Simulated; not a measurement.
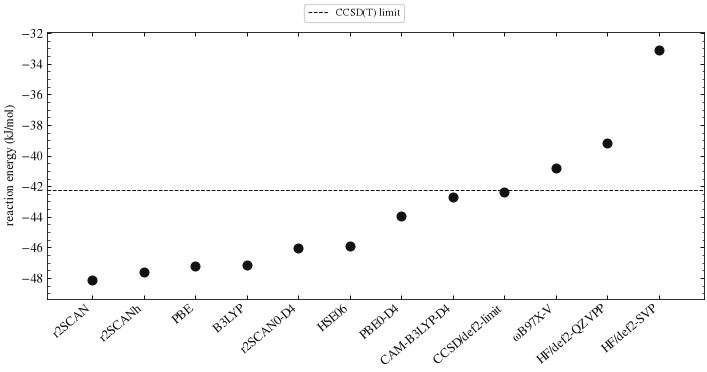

Electronic reaction energy of C₄H₁₀S (CCSCC) + Al₂NH₅ ([AlH2][NH][AlH2]) → CH₇Al₂N ([CH3][AlH][NH][AlH2]) + C₃H₈S (CCSC) (SMILES in brackets) at several levels (functionals in def2-TZVPP unless a basis is named), isolated molecules at PBE0-D4 triple-zeta geometries, minima by their frequencies, no zero-point or thermal terms. The line is frozen-core CCSD(T) at the basis limit (MP2 extrapolated from triple and quadruple zeta, plus CCSD(T) less MP2 in a smaller set). No dispersion term is added to r2SCAN, r2SCANh, PBE, B3LYP and HSE06. The distance of HF/def2-SVP to the limit includes basis error.

### What do zero-point energy and temperature add?

Zero-point change 0.7 kJ/mol; at 298.15 K and 1 bar the CCSD(T) limit plus thermal terms gives an enthalpy of reaction of −39.7 and a free energy of −48.6 kJ/mol (harmonic PBE0-D4 modes, ideal gas).

### What range do the values span, the line included?

From −48.1 kJ/mol (r2SCAN) to −33.1 kJ/mol (HF/def2-SVP).

Caveats: one conformer of each flexible molecule.
